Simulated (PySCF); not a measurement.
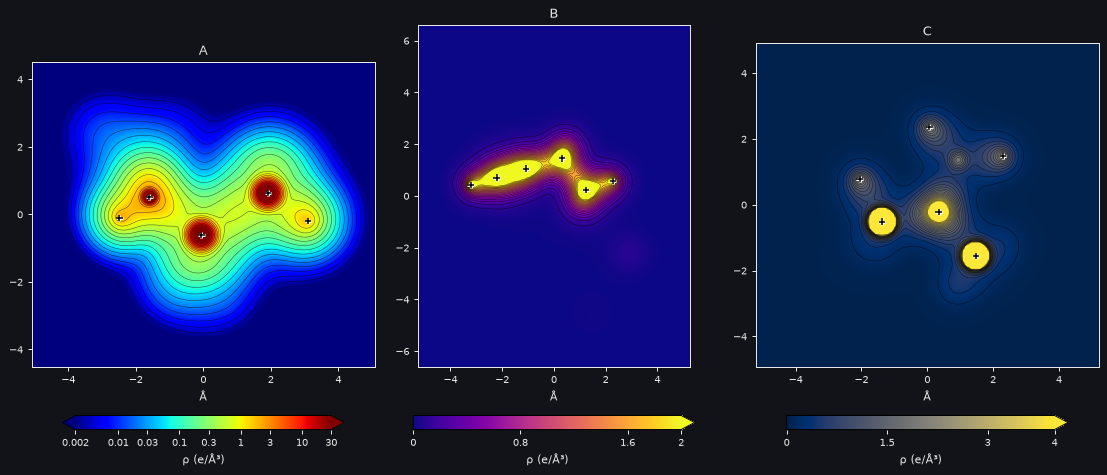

The electron density of 3 systems, each on a plane through atoms (crosses mark nuclei in the plane).

All numbers below come from PBE0/pcSseg-1, SCF density, gas phase, non-relativistic in PySCF 2.14.0.

System 1: C2H13NSi3, the plane of atoms Si4, Si2 and C5. Geometry: GFN2-xTB.

```xyz
19

C    -0.1918    1.9761   -0.3267
Si   -0.6631    0.2195    0.2395
N    -1.9863    0.4714    1.3412
Si   -1.1092   -1.1627   -1.5742
C     0.7212   -0.5012    1.3449
Si    2.4283   -0.6736    0.5433
H    -1.0142    2.4570   -0.8479
H     0.0779    2.6072    0.5146
H     0.6542    1.9493   -1.0063
H    -2.3162   -0.3043    1.8929
H    -2.7719    1.0265    1.0424
H    -1.3973   -2.5482   -1.1767
H    -0.0193   -1.2388   -2.5516
H    -2.2947   -0.7389   -2.3339
H     0.4048   -1.4833    1.6990
H     0.8150    0.1208    2.2353
H     2.3462   -1.5606   -0.6212
H     3.3791   -1.2444    1.5047
H     2.9275    0.6374    0.1207
```

System 2: C6H12BFSi2, the plane of atoms C2, C3 and C4. Geometry: GFN2-xTB.

```xyz
22

C     3.3359    1.4590   -0.4287
C     3.0535    0.4104    0.0744
C     2.7010   -0.8687    0.6524
C     1.3941   -1.4126    0.0659
Si   -0.1006   -0.3068    0.5016
F    -0.0714   -0.3137    2.1529
B    -0.5306    1.4308   -0.2814
C    -2.0383    1.7316   -0.1050
Si   -2.8823    0.1015   -0.7088
C    -1.7440   -1.2146    0.0545
H     3.5912    2.3820   -0.8566
H     2.5916   -0.7482    1.7333
H     3.5215   -1.5716    0.4704
H     1.5015   -1.5014   -1.0156
H     1.2386   -2.4209    0.4543
H     0.1223    2.0468   -1.0342
H    -2.3354    1.7789    0.9435
H    -2.4345    2.6177   -0.5964
H    -4.2689    0.0569   -0.2279
H    -2.8717    0.0466   -2.1778
H    -1.5945   -2.0498   -0.6259
H    -2.1896   -1.6343    0.9542
```

System 3: CH11NSSi3, the plane of atoms N4, Si2 and H10. Geometry: GFN2-xTB.

```yaml
atoms:
  - { symbol: C, position_ang: [1.8896, -0.2025, -1.3904] }
  - { symbol: Si, position_ang: [0.7649, -0.9297, -0.0562] }
  - { symbol: S, position_ang: [1.9548, -1.0988, 1.7346] }
  - { symbol: N, position_ang: [-0.6278, 0.0607, 0.2774] }
  - { symbol: Si, position_ang: [-0.4237, 1.7200, 0.8029] }
  - { symbol: Si, position_ang: [-2.2050, -0.4646, -0.2558] }
  - { symbol: H, position_ang: [1.4027, -0.2220, -2.3602] }
  - { symbol: H, position_ang: [2.1474, 0.8287, -1.1652] }
  - { symbol: H, position_ang: [2.8139, -0.7661, -1.4674] }
  - { symbol: H, position_ang: [0.2968, -2.2758, -0.3769] }
  - { symbol: H, position_ang: [0.9419, -1.2536, 2.5702] }
  - { symbol: H, position_ang: [-1.4654, 1.9773, 1.7957] }
  - { symbol: H, position_ang: [-0.5611, 2.6132, -0.3516] }
  - { symbol: H, position_ang: [0.9047, 1.8463, 1.3938] }
  - { symbol: H, position_ang: [-2.2953, -1.8998, 0.0046] }
  - { symbol: H, position_ang: [-2.3528, -0.1957, -1.6894] }
  - { symbol: H, position_ang: [-3.1927, 0.2745, 0.5241] }
```

Which map belongs to which system?

Answer. Panel A is system 1, C2H13NSi3: the plane holds Si, C and H. C–Si (1.91 Å): ρ at the midpoint is about 0.88 e/Å³. Panel B is system 2, C6H12BFSi2: the plane holds C and H. C–C (1.20 Å): ρ is about 2.7 e/Å³ halfway. Panel C is system 3, CH11NSSi3: the plane holds Si, N and H. Si–N (1.74 Å): the density is about 1 e/Å³ at the midpoint.

Timing: 3 timed runs behind this (PBE0/pcSseg-1 NMR shielding; inputs of 17 to 22 atoms) took 1.8 to 3.4 min of wall time each, on one thread of Intel Xeon at 2.5 GHz. The hosts were shared, so the times are rough.
